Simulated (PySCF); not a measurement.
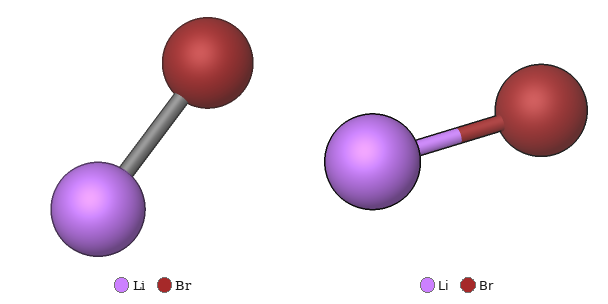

Simulated data, not a measurement (program: PySCF).

Two views of one molecule.

Identify the structure.

Formula LiBr. As SMILES it reads `[Li][Br]`. This geometry has C∞v symmetry.

The PBE0-D3(BJ)/def2-SVP geometry optimisation behind this (2 atoms in its input) took 1.3 s (wall time) on one thread (processor not recorded).
